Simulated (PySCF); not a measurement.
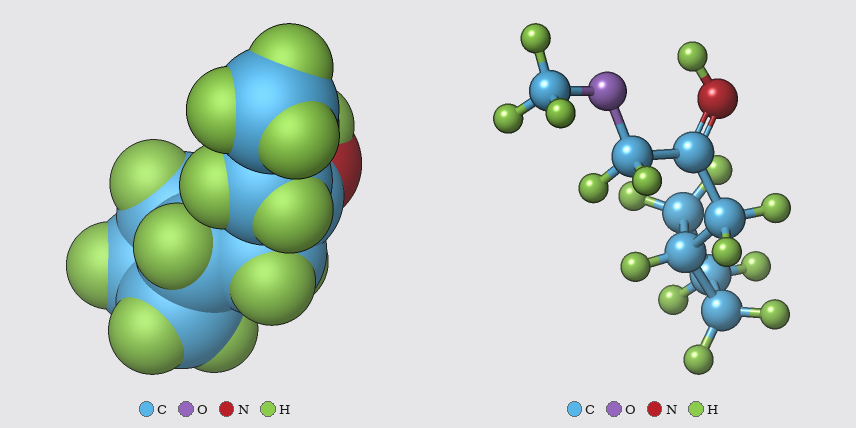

The same structure drawn twice, from different directions.

Computed geometry: GFN2-xTB optimisation. No frequency run is at hand to confirm it as a minimum.

Describe the molecule.

Formula C8H15NO. SMILES: `[H]/N=C(\COC)CC1CCC1`. Independent rings (smallest set): 1 of 4 members. Among its groups: ether, imine. This geometry has C1 symmetry. Coordination, clear cases only: 3 C tetrahedral; 1 O bent; 1 C trigonal planar; 1 N bent.

The parts below concern this one geometry. Atoms keep their numbers from picture to picture.

Shape

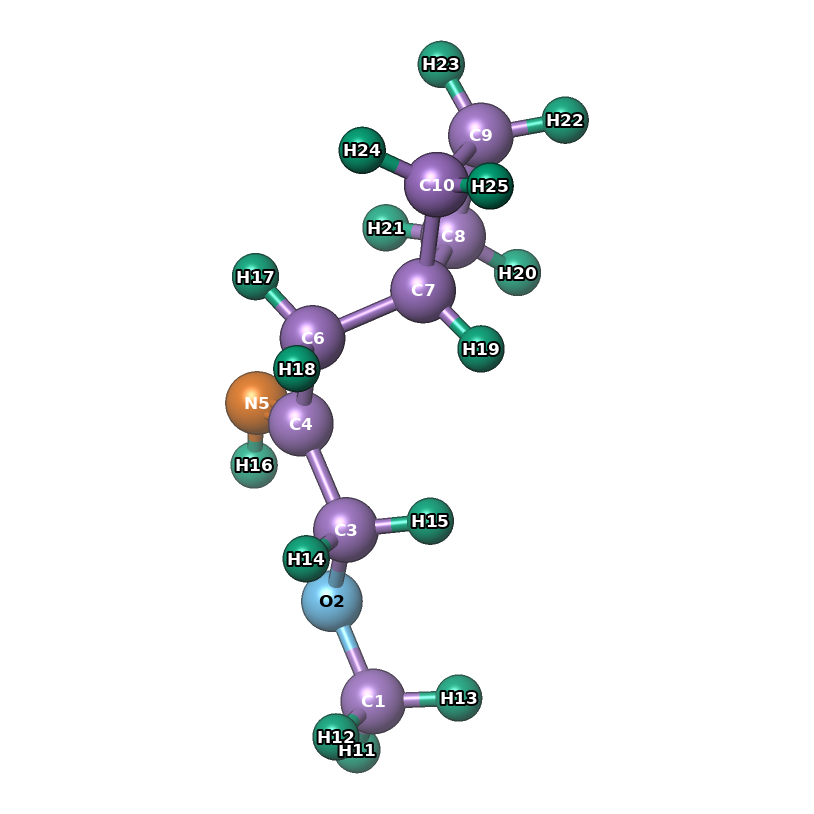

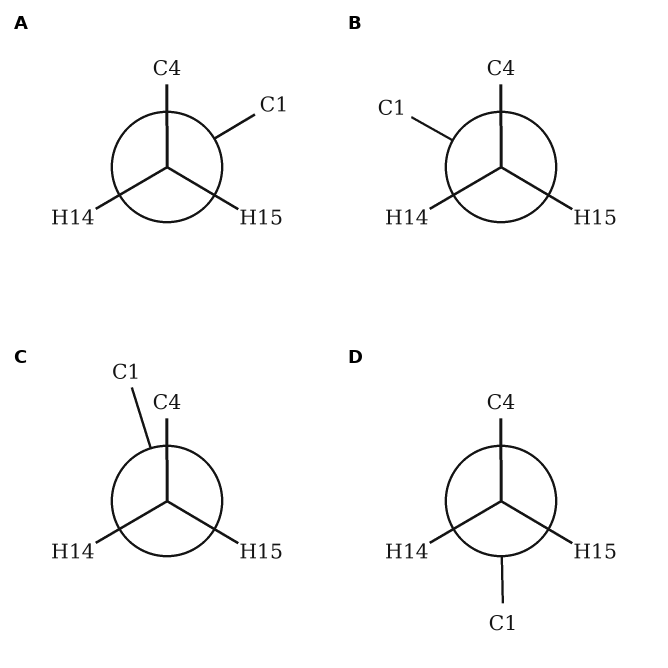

Distant atoms are faded towards the background colour. Bonds that would overlap in a projection are set slightly apart. No frequency run is at hand to confirm it as a minimum.

Which Newman projection shows the view along C3–O2, with C3 in front?

Answer. D. The torsion angle C4–C3–O2–C1 is 179°, antiperiplanar (anti).

Quadrupole coupling

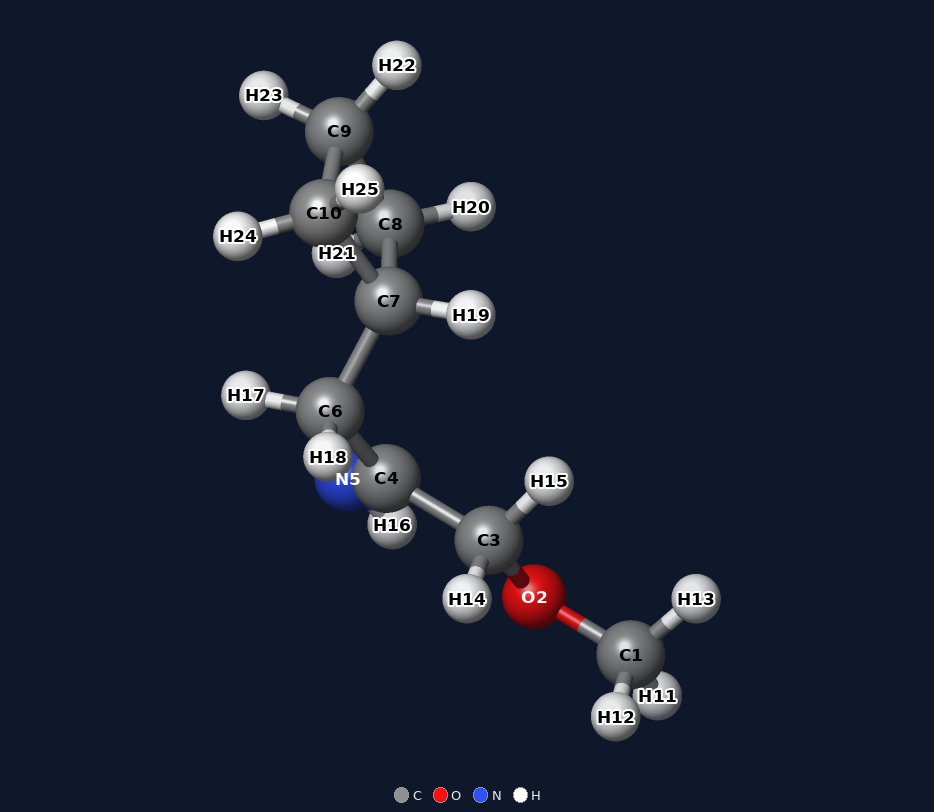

No frequency run is at hand to confirm it as a minimum. Electric field gradients from the ground-state density, PBE0/pcSseg-1 (PySCF 2.14.0), non-relativistic apart from any core potentials.

Give the largest field-gradient component, the quadrupole coupling constant and the asymmetry for 17O at O2 (Q = −25.6 mb), 14N at N5 (Q = 20.44 mb), 2H at H11 (Q = 2.86 mb), 2H at H12 (Q = 2.86 mb).

```csv
atom,V_zz (a.u.),e²qQ/h (MHz),η
O2,−2.085,12.54,0.93
N5,−0.952,−4.57,0.43
H11,0.307,0.206,0.07
H12,0.288,0.194,0.08
```

NMR shielding

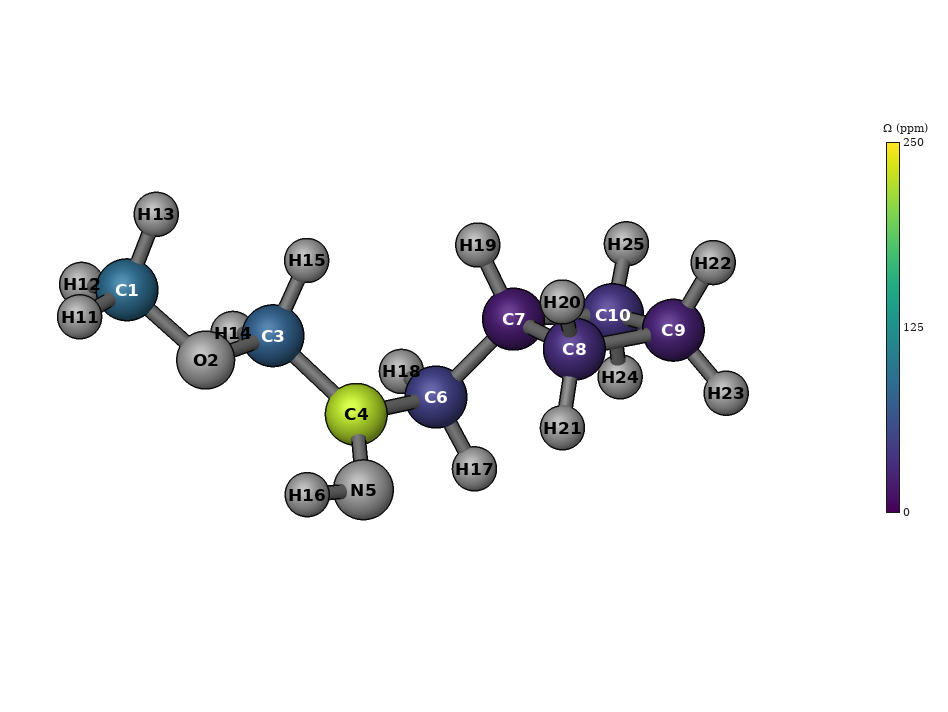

The C atoms are coloured by the span of their shielding tensor. No frequency run is at hand to confirm it as a minimum. Level of theory: GIAO PBE0/pcSseg-1 NMR shielding, non-relativistic, gas phase (PySCF 2.14.0). Principal shieldings σ11 ≤ σ22 ≤ σ33, span Ω = σ33 − σ11, skew κ = 3(σiso − σ22)/Ω.

Which C atom has the most anisotropic shielding?

Answer. C4, with a span of 222 ppm.

Give the shielding tensors of the C atoms.

| atom | σ11 | σ22 | σ33 | σiso | Ω | κ |
| --- | --- | --- | --- | --- | --- | --- |
| C1 | 95.9 | 99.6 | 183.6 | 126.4 | 87.6 | 0.92 |
| C3 | 81.1 | 88.0 | 159.0 | 109.3 | 77.9 | 0.82 |
| C4 | −98.0 | 5.1 | 124.3 | 10.4 | 222.3 | 0.07 |
| C6 | 113.6 | 136.2 | 161.8 | 137.2 | 48.2 | 0.06 |
| C7 | 142.4 | 155.9 | 161.3 | 153.2 | 18.9 | −0.42 |
| C8 | 150.4 | 153.8 | 183.2 | 162.5 | 32.8 | 0.80 |
| C9 | 160.9 | 167.2 | 184.4 | 170.9 | 23.6 | 0.46 |
| C10 | 144.0 | 149.7 | 182.3 | 158.7 | 38.3 | 0.70 |

Shieldings and span in ppm.

Bond orders

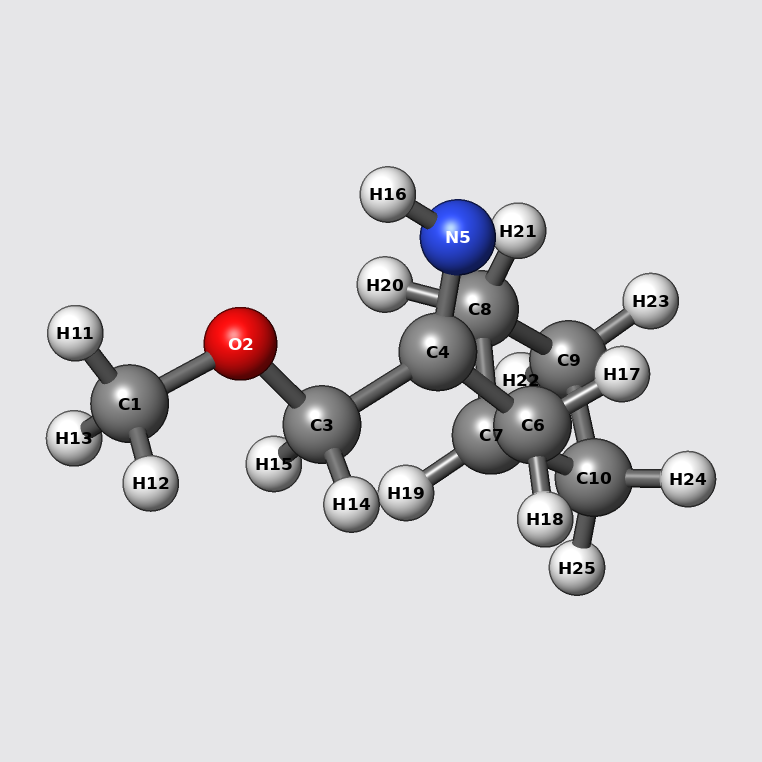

Every bond is drawn as one stick. No frequency run is at hand to confirm it as a minimum. Method: PBE0/pcSseg-1 (PySCF 2.14.0).

Which bond between heavy atoms has the highest Mayer bond order?

Answer. C4–N5, 2.12, at a length of 1.255 Å.

List the Mayer bond orders of C1–O2, O2–C3, C3–C4, C4–N5, C4–C6, C6–C7, C7–C8, C7–C10, C8–C9, C9–C10 (bonds between heavy atoms, one of each equivalent set).

| bond | Mayer order | length (Å) |
| --- | --- | --- |
| C1–O2 | 0.93 | 1.402 |
| O2–C3 | 0.92 | 1.407 |
| C3–C4 | 0.93 | 1.515 |
| C4–N5 | 2.12 | 1.255 |
| C4–C6 | 1.01 | 1.501 |
| C6–C7 | 0.98 | 1.529 |
| C7–C8 | 1.00 | 1.538 |
| C7–C10 | 1.01 | 1.540 |
| C8–C9 | 1.05 | 1.536 |
| C9–C10 | 1.05 | 1.536 |

Timing: the PBE0/pcSseg-1 NMR shielding run behind this (25 atoms in its input) needed 53 s of wall time on one thread (processor not recorded).
